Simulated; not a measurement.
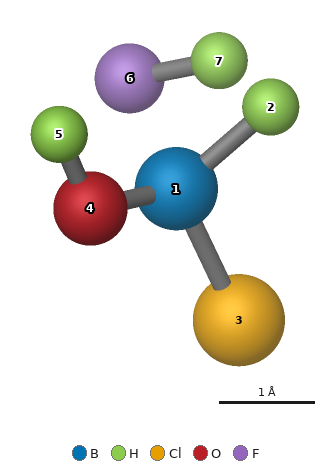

**Figure 1.** The structure as given in the input (ball-and-stick view, seen at a tilt; atoms are numbered from 1 in the order of the input). Bond lengths as drawn: B–Cl 1.77 Å, B–H 1.35 Å, B–O 1.34 Å, F–H 1.14 Å and H–O 0.95 Å.

**BH3ClOF: molecular dynamics (part 1 of 3)**

The run: molecular dynamics of BH3ClOF. Method and program: RKS BHLYP/def2-SVP.

It belongs to a series of runs on one base structure; here: dynamics from the highest image of the converged band. Figures and captions count atoms from 1; the log counts them from 0 in places.

**The input**
```yaml
crystal:
  periodic: [false, false, false]
  atoms:
    - { symbol: B, position_ang: [0.116192, 0.092391, -0.026878] }
    - { symbol: H, position_ang: [0.165351, -0.339725, 1.251489] }
    - { symbol: Cl, position_ang: [1.709309, -0.063544, -0.772435] }
    - { symbol: O, position_ang: [-0.972782, -0.284621, -0.718791] }
    - { symbol: H, position_ang: [-1.8089, -0.175582, -0.274072] }
    - { symbol: F, position_ang: [-0.068641, 1.581397, 0.628889] }
    - { symbol: H, position_ang: [0.058868, 0.686283, 1.330696] }
basis:
  gaussian: { orbitals: def2-SVP }
hamiltonian:
  xc: { name: BHLYP }
md:
  timestep: 0.5
  n_steps: 200
  ensemble: nve
  temperature: 100.0
  initial_velocities: maxwell_boltzmann
  seed: 8791
```

Launch command:
```bash
dft run input.yaml --threads 1 --pin off --max-ram 2048MiB --backend cpu --events-out ev --progress --plain --runs-dir out
```

**Output**
```
Engine: dft, aarch64-unknown-linux-gnu
Functional definition: BHLYP
  parameter a = 0.5
  exchange = (1 - a)*b88_x + a*exact_x
  correlation = lyp_c
785 factors; integrals over basis functions are off by at most 4.6e-4 eV
mean field evaluation 1: about -17999.0533 eV, gradient 4.3e1 eV
mean field evaluation 2: about -17998.4717 eV, gradient 4.8e1 eV
mean field evaluation 4: about -18002.2272 eV, gradient 6.6e-1 eV
mean field evaluation 8: about -18002.3104 eV, gradient 1.1e-1 eV
mean field evaluation 16: about -18002.3104 eV, gradient 3.1e-5 eV
mean field -18002.31042175 eV, -661.5727055950 hartree, gradient 3.1e-5 eV, S^2 0.000000; 0 other end points of the search recorded, 0 dependent functions left out
the calculation of the forces begins
reference -18002.31055037 eV, -661.5727103216 hartree; 21, 21 occupied and 54, 54 virtual orbitals, 785 factors
md step     0: t =     0.00 fs  T =   100.0 K  F+E_penalty+E_count = -18002.31042175 eV  E_kin = 0.064630 eV  conserved = -18002.24579175 eV  (26 SCF iters)
these checks for a lower state are left out or cut short: starts, cluster_reference, orbital_swaps, neighbouring_geometries, increment
785 factors; integrals over basis functions are off by at most 4.5e-4 eV
mean field -18002.30942496 eV, -661.5726689638 hartree, gradient 1.9e-5 eV, S^2 0.000000; 0 other end points of the search recorded, 0 dependent functions left out
the calculation of the forces begins
reference -18002.30955361 eV, -661.5726736916 hartree; 21, 21 occupied and 54, 54 virtual orbitals, 785 factors
md step     1: t =     0.50 fs  T =    98.5 K  F+E_penalty+E_count = -18002.30942496 eV  E_kin = 0.063645 eV  conserved = -18002.24578002 eV  (26 SCF iters)
[... from here on the SCF iterations and repeated set-up lines of each step are left out, up to the last step ...]
md step     2: t =     1.00 fs  T =    94.7 K  F+E_penalty+E_count = -18002.30695162 eV  E_kin = 0.061197 eV  conserved = -18002.24575471 eV  (26 SCF iters)
md step     3: t =     1.50 fs  T =    89.2 K  F+E_penalty+E_count = -18002.30340063 eV  E_kin = 0.057682 eV  conserved = -18002.24571894 eV  (26 SCF iters)
md step     4: t =     2.00 fs  T =    83.0 K  F+E_penalty+E_count = -18002.29933733 eV  E_kin = 0.053660 eV  conserved = -18002.24567720 eV  (25 SCF iters)
md step     5: t =     2.50 fs  T =    77.0 K  F+E_penalty+E_count = -18002.29542485 eV  E_kin = 0.049791 eV  conserved = -18002.24563377 eV  (25 SCF iters)
md step     6: t =     3.00 fs  T =    72.3 K  F+E_penalty+E_count = -18002.29235177 eV  E_kin = 0.046759 eV  conserved = -18002.24559311 eV  (25 SCF iters)
md step     7: t =     3.50 fs  T =    69.9 K  F+E_penalty+E_count = -18002.29076353 eV  E_kin = 0.045205 eV  conserved = -18002.24555864 eV  (25 SCF iters)
md step     8: t =     4.00 fs  T =    70.7 K  F+E_penalty+E_count = -18002.29120873 eV  E_kin = 0.045676 eV  conserved = -18002.24553276 eV  (33 SCF iters)
md step     9: t =     4.50 fs  T =    75.2 K  F+E_penalty+E_count = -18002.29410281 eV  E_kin = 0.048585 eV  conserved = -18002.24551734 eV  (33 SCF iters)
md step    10: t =     5.00 fs  T =    83.9 K  F+E_penalty+E_count = -18002.29970589 eV  E_kin = 0.054192 eV  conserved = -18002.24551350 eV  (32 SCF iters)
md step    11: t =     5.50 fs  T =    96.8 K  F+E_penalty+E_count = -18002.30811034 eV  E_kin = 0.062587 eV  conserved = -18002.24552303 eV  (33 SCF iters)
md step    12: t =     6.00 fs  T =   114.0 K  F+E_penalty+E_count = -18002.31922568 eV  E_kin = 0.073677 eV  conserved = -18002.24554875 eV  (33 SCF iters)
md step    13: t =     6.50 fs  T =   134.9 K  F+E_penalty+E_count = -18002.33275495 eV  E_kin = 0.087161 eV  conserved = -18002.24559420 eV  (33 SCF iters)
md step    14: t =     7.00 fs  T =   158.6 K  F+E_penalty+E_count = -18002.34816738 eV  E_kin = 0.102506 eV  conserved = -18002.24566154 eV  (32 SCF iters)
md step    15: t =     7.50 fs  T =   184.1 K  F+E_penalty+E_count = -18002.36470087 eV  E_kin = 0.118955 eV  conserved = -18002.24574611 eV  (32 SCF iters)
md step    16: t =     8.00 fs  T =   209.9 K  F+E_penalty+E_count = -18002.38146993 eV  E_kin = 0.135642 eV  conserved = -18002.24582807 eV  (32 SCF iters)
md step    17: t =     8.50 fs  T =   235.1 K  F+E_penalty+E_count = -18002.39778699 eV  E_kin = 0.151919 eV  conserved = -18002.24586772 eV  (26 SCF iters)
md step    18: t =     9.00 fs  T =   259.8 K  F+E_penalty+E_count = -18002.41374627 eV  E_kin = 0.167932 eV  conserved = -18002.24581412 eV  (31 SCF iters)
md step    19: t =     9.50 fs  T =   286.6 K  F+E_penalty+E_count = -18002.43088954 eV  E_kin = 0.185245 eV  conserved = -18002.24564469 eV  (32 SCF iters)
md step    20: t =    10.00 fs  T =   320.2 K  F+E_penalty+E_count = -18002.45237183 eV  E_kin = 0.206952 eV  conserved = -18002.24542017 eV  (32 SCF iters)
md step    21: t =    10.50 fs  T =   366.1 K  F+E_penalty+E_count = -18002.48189172 eV  E_kin = 0.236596 eV  conserved = -18002.24529529 eV  (32 SCF iters)
md step    22: t =    11.00 fs  T =   426.9 K  F+E_penalty+E_count = -18002.52135980 eV  E_kin = 0.275936 eV  conserved = -18002.24542425 eV  (32 SCF iters)
md step    23: t =    11.50 fs  T =   499.7 K  F+E_penalty+E_count = -18002.56873660 eV  E_kin = 0.322924 eV  conserved = -18002.24581278 eV  (33 SCF iters)
md step    24: t =    12.00 fs  T =   575.3 K  F+E_penalty+E_count = -18002.61809069 eV  E_kin = 0.371811 eV  conserved = -18002.24627970 eV  (33 SCF iters)
md step    25: t =    12.50 fs  T =   643.3 K  F+E_penalty+E_count = -18002.66235994 eV  E_kin = 0.415775 eV  conserved = -18002.24658541 eV  (32 SCF iters)
md step    26: t =    13.00 fs  T =   696.8 K  F+E_penalty+E_count = -18002.69695755 eV  E_kin = 0.450362 eV  conserved = -18002.24659592 eV  (32 SCF iters)
md step    27: t =    13.50 fs  T =   735.7 K  F+E_penalty+E_count = -18002.72183916 eV  E_kin = 0.475501 eV  conserved = -18002.24633790 eV  (32 SCF iters)
md step    28: t =    14.00 fs  T =   766.2 K  F+E_penalty+E_count = -18002.74115720 eV  E_kin = 0.495213 eV  conserved = -18002.24594400 eV  (32 SCF iters)
md step    29: t =    14.50 fs  T =   797.9 K  F+E_penalty+E_count = -18002.76122949 eV  E_kin = 0.515656 eV  conserved = -18002.24557372 eV  (32 SCF iters)
md step    30: t =    15.00 fs  T =   839.6 K  F+E_penalty+E_count = -18002.78801213 eV  E_kin = 0.542652 eV  conserved = -18002.24536056 eV  (32 SCF iters)
md step    31: t =    15.50 fs  T =   896.7 K  F+E_penalty+E_count = -18002.82494580 eV  E_kin = 0.579560 eV  conserved = -18002.24538537 eV  (32 SCF iters)
md step    32: t =    16.00 fs  T =   968.6 K  F+E_penalty+E_count = -18002.87165335 eV  E_kin = 0.625996 eV  conserved = -18002.24565777 eV  (31 SCF iters)
md step    33: t =    16.50 fs  T =  1048.6 K  F+E_penalty+E_count = -18002.92380883 eV  E_kin = 0.677712 eV  conserved = -18002.24609658 eV  (32 SCF iters)
md step    34: t =    17.00 fs  T =  1126.3 K  F+E_penalty+E_count = -18002.97447219 eV  E_kin = 0.727953 eV  conserved = -18002.24651964 eV  (26 SCF iters)
md step    35: t =    17.50 fs  T =  1191.8 K  F+E_penalty+E_count = -18003.01696407 eV  E_kin = 0.770278 eV  conserved = -18002.24668626 eV  (32 SCF iters)
md step    36: t =    18.00 fs  T =  1241.0 K  F+E_penalty+E_count = -18003.04851289 eV  E_kin = 0.802074 eV  conserved = -18002.24643857 eV  (32 SCF iters)
md step    37: t =    18.50 fs  T =  1279.0 K  F+E_penalty+E_count = -18003.07249156 eV  E_kin = 0.826596 eV  conserved = -18002.24589519 eV  (31 SCF iters)
md step    38: t =    19.00 fs  T =  1316.8 K  F+E_penalty+E_count = -18003.09654379 eV  E_kin = 0.851074 eV  conserved = -18002.24547001 eV  (32 SCF iters)
md step    39: t =    19.50 fs  T =  1363.3 K  F+E_penalty+E_count = -18003.12660952 eV  E_kin = 0.881072 eV  conserved = -18002.24553787 eV  (32 SCF iters)
md step    40: t =    20.00 fs  T =  1416.7 K  F+E_penalty+E_count = -18003.16167172 eV  E_kin = 0.915628 eV  conserved = -18002.24604359 eV  (32 SCF iters)
md step    41: t =    20.50 fs  T =  1466.8 K  F+E_penalty+E_count = -18003.19455969 eV  E_kin = 0.947994 eV  conserved = -18002.24656552 eV  (32 SCF iters)
md step    42: t =    21.00 fs  T =  1502.7 K  F+E_penalty+E_count = -18003.21793794 eV  E_kin = 0.971195 eV  conserved = -18002.24674320 eV  (32 SCF iters)
md step    43: t =    21.50 fs  T =  1521.0 K  F+E_penalty+E_count = -18003.22958115 eV  E_kin = 0.983048 eV  conserved = -18002.24653272 eV  (32 SCF iters)
md step    44: t =    22.00 fs  T =  1527.2 K  F+E_penalty+E_count = -18003.23314684 eV  E_kin = 0.987024 eV  conserved = -18002.24612253 eV  (32 SCF iters)
md step    45: t =    22.50 fs  T =  1531.3 K  F+E_penalty+E_count = -18003.23539974 eV  E_kin = 0.989657 eV  conserved = -18002.24574239 eV  (32 SCF iters)
md step    46: t =    23.00 fs  T =  1542.7 K  F+E_penalty+E_count = -18003.24262643 eV  E_kin = 0.997073 eV  conserved = -18002.24555354 eV  (32 SCF iters)
md step    47: t =    23.50 fs  T =  1566.4 K  F+E_penalty+E_count = -18003.25800224 eV  E_kin = 1.012375 eV  conserved = -18002.24562757 eV  (32 SCF iters)
md step    48: t =    24.00 fs  T =  1600.5 K  F+E_penalty+E_count = -18003.28038753 eV  E_kin = 1.034435 eV  conserved = -18002.24595216 eV  (32 SCF iters)
md step    49: t =    24.50 fs  T =  1637.2 K  F+E_penalty+E_count = -18003.30453919 eV  E_kin = 1.058112 eV  conserved = -18002.24642724 eV  (32 SCF iters)
md step    50: t =    25.00 fs  T =  1664.8 K  F+E_penalty+E_count = -18003.32278822 eV  E_kin = 1.075933 eV  conserved = -18002.24685542 eV  (32 SCF iters)
md step    51: t =    25.50 fs  T =  1673.0 K  F+E_penalty+E_count = -18003.32822696 eV  E_kin = 1.081250 eV  conserved = -18002.24697708 eV  (26 SCF iters)
md step    52: t =    26.00 fs  T =  1658.8 K  F+E_penalty+E_count = -18003.31870951 eV  E_kin = 1.072095 eV  conserved = -18002.24661461 eV  (31 SCF iters)
md step    53: t =    26.50 fs  T =  1630.0 K  F+E_penalty+E_count = -18003.29938827 eV  E_kin = 1.053494 eV  conserved = -18002.24589463 eV  (32 SCF iters)
md step    54: t =    27.00 fs  T =  1602.0 K  F+E_penalty+E_count = -18003.28066298 eV  E_kin = 1.035370 eV  conserved = -18002.24529336 eV  (32 SCF iters)
md step    55: t =    27.50 fs  T =  1587.4 K  F+E_penalty+E_count = -18003.27123129 eV  E_kin = 1.025964 eV  conserved = -18002.24526758 eV  (32 SCF iters)
md step    56: t =    28.00 fs  T =  1587.2 K  F+E_penalty+E_count = -18003.27160988 eV  E_kin = 1.025824 eV  conserved = -18002.24578551 eV  (32 SCF iters)
md step    57: t =    28.50 fs  T =  1590.9 K  F+E_penalty+E_count = -18003.27455885 eV  E_kin = 1.028184 eV  conserved = -18002.24637498 eV  (32 SCF iters)
md step    58: t =    29.00 fs  T =  1586.2 K  F+E_penalty+E_count = -18003.27176578 eV  E_kin = 1.025151 eV  conserved = -18002.24661524 eV  (32 SCF iters)
md step    59: t =    29.50 fs  T =  1568.3 K  F+E_penalty+E_count = -18003.26002326 eV  E_kin = 1.013586 eV  conserved = -18002.24643726 eV  (32 SCF iters)
md step    60: t =    30.00 fs  T =  1541.7 K  F+E_penalty+E_count = -18003.24243067 eV  E_kin = 0.996400 eV  conserved = -18002.24603050 eV  (32 SCF iters)
md step    61: t =    30.50 fs  T =  1516.3 K  F+E_penalty+E_count = -18003.22563814 eV  E_kin = 0.980007 eV  conserved = -18002.24563106 eV  (32 SCF iters)
md step    62: t =    31.00 fs  T =  1502.0 K  F+E_penalty+E_count = -18003.21616699 eV  E_kin = 0.970762 eV  conserved = -18002.24540486 eV  (33 SCF iters)
md step    63: t =    31.50 fs  T =  1504.4 K  F+E_penalty+E_count = -18003.21769232 eV  E_kin = 0.972262 eV  conserved = -18002.24543020 eV  (32 SCF iters)
md step    64: t =    32.00 fs  T =  1522.6 K  F+E_penalty+E_count = -18003.22974456 eV  E_kin = 0.984042 eV  conserved = -18002.24570228 eV  (33 SCF iters)
md step    65: t =    32.50 fs  T =  1549.9 K  F+E_penalty+E_count = -18003.24781532 eV  E_kin = 1.001691 eV  conserved = -18002.24612477 eV  (32 SCF iters)
md step    66: t =    33.00 fs  T =  1575.8 K  F+E_penalty+E_count = -18003.26497065 eV  E_kin = 1.018469 eV  conserved = -18002.24650161 eV  (32 SCF iters)
md step    67: t =    33.50 fs  T =  1591.3 K  F+E_penalty+E_count = -18003.27502852 eV  E_kin = 1.028452 eV  conserved = -18002.24657645 eV  (32 SCF iters)
md step    68: t =    34.00 fs  T =  1594.1 K  F+E_penalty+E_count = -18003.27648370 eV  E_kin = 1.030287 eV  conserved = -18002.24619715 eV  (26 SCF iters)
md step    69: t =    34.50 fs  T =  1592.3 K  F+E_penalty+E_count = -18003.27461765 eV  E_kin = 1.029072 eV  conserved = -18002.24554559 eV  (32 SCF iters)
md step    70: t =    35.00 fs  T =  1599.1 K  F+E_penalty+E_count = -18003.27864476 eV  E_kin = 1.033514 eV  conserved = -18002.24513101 eV  (32 SCF iters)
md step    71: t =    35.50 fs  T =  1623.1 K  F+E_penalty+E_count = -18003.29434548 eV  E_kin = 1.048995 eV  conserved = -18002.24535073 eV  (32 SCF iters)
md step    72: t =    36.00 fs  T =  1659.3 K  F+E_penalty+E_count = -18003.31847983 eV  E_kin = 1.072429 eV  conserved = -18002.24605087 eV  (32 SCF iters)
md step    73: t =    36.50 fs  T =  1693.1 K  F+E_penalty+E_count = -18003.34096339 eV  E_kin = 1.094272 eV  conserved = -18002.24669171 eV  (32 SCF iters)
md step    74: t =    37.00 fs  T =  1710.8 K  F+E_penalty+E_count = -18003.35256769 eV  E_kin = 1.105686 eV  conserved = -18002.24688180 eV  (31 SCF iters)
md step    75: t =    37.50 fs  T =  1708.4 K  F+E_penalty+E_count = -18003.35073306 eV  E_kin = 1.104115 eV  conserved = -18002.24661831 eV  (33 SCF iters)
md step    76: t =    38.00 fs  T =  1692.2 K  F+E_penalty+E_count = -18003.33980435 eV  E_kin = 1.093668 eV  conserved = -18002.24613612 eV  (32 SCF iters)
md step    77: t =    38.50 fs  T =  1673.9 K  F+E_penalty+E_count = -18003.32755153 eV  E_kin = 1.081864 eV  conserved = -18002.24568721 eV  (32 SCF iters)
md step    78: t =    39.00 fs  T =  1664.5 K  F+E_penalty+E_count = -18003.32118831 eV  E_kin = 1.075745 eV  conserved = -18002.24544323 eV  (32 SCF iters)
md step    79: t =    39.50 fs  T =  1669.7 K  F+E_penalty+E_count = -18003.32457708 eV  E_kin = 1.079097 eV  conserved = -18002.24548055 eV  (32 SCF iters)
md step    80: t =    40.00 fs  T =  1688.4 K  F+E_penalty+E_count = -18003.33696866 eV  E_kin = 1.091184 eV  conserved = -18002.24578497 eV  (32 SCF iters)
md step    81: t =    40.50 fs  T =  1712.9 K  F+E_penalty+E_count = -18003.35327364 eV  E_kin = 1.107033 eV  conserved = -18002.24624016 eV  (32 SCF iters)
md step    82: t =    41.00 fs  T =  1732.0 K  F+E_penalty+E_count = -18003.36602398 eV  E_kin = 1.119406 eV  conserved = -18002.24661840 eV  (32 SCF iters)
md step    83: t =    41.50 fs  T =  1736.6 K  F+E_penalty+E_count = -18003.36902541 eV  E_kin = 1.122364 eV  conserved = -18002.24666147 eV  (32 SCF iters)
md step    84: t =    42.00 fs  T =  1725.5 K  F+E_penalty+E_count = -18003.36141286 eV  E_kin = 1.115187 eV  conserved = -18002.24622573 eV  (32 SCF iters)
md step    85: t =    42.50 fs  T =  1707.7 K  F+E_penalty+E_count = -18003.34929713 eV  E_kin = 1.103716 eV  conserved = -18002.24558097 eV  (28 SCF iters)
md step    86: t =    43.00 fs  T =  1696.7 K  F+E_penalty+E_count = -18003.34183095 eV  E_kin = 1.096574 eV  conserved = -18002.24525707 eV  (31 SCF iters)
md step    87: t =    43.50 fs  T =  1699.0 K  F+E_penalty+E_count = -18003.34364171 eV  E_kin = 1.098088 eV  conserved = -18002.24555381 eV  (31 SCF iters)
md step    88: t =    44.00 fs  T =  1708.9 K  F+E_penalty+E_count = -18003.35063490 eV  E_kin = 1.104434 eV  conserved = -18002.24620116 eV  (31 SCF iters)
md step    89: t =    44.50 fs  T =  1713.0 K  F+E_penalty+E_count = -18003.35377723 eV  E_kin = 1.107113 eV  conserved = -18002.24666396 eV  (32 SCF iters)
md step    90: t =    45.00 fs  T =  1702.1 K  F+E_penalty+E_count = -18003.34673561 eV  E_kin = 1.100079 eV  conserved = -18002.24665683 eV  (32 SCF iters)
md step    91: t =    45.50 fs  T =  1677.1 K  F+E_penalty+E_count = -18003.33016200 eV  E_kin = 1.083890 eV  conserved = -18002.24627205 eV  (32 SCF iters)
```

Time and hardware: the BHLYP/def2-SVP dynamics run behind this (7 atoms in its input) took 8 min of wall time on one thread of Arm Neoverse V1, with a peak memory of 0.16 GiB. The host was shared, so the time is rough. The program was a development build.
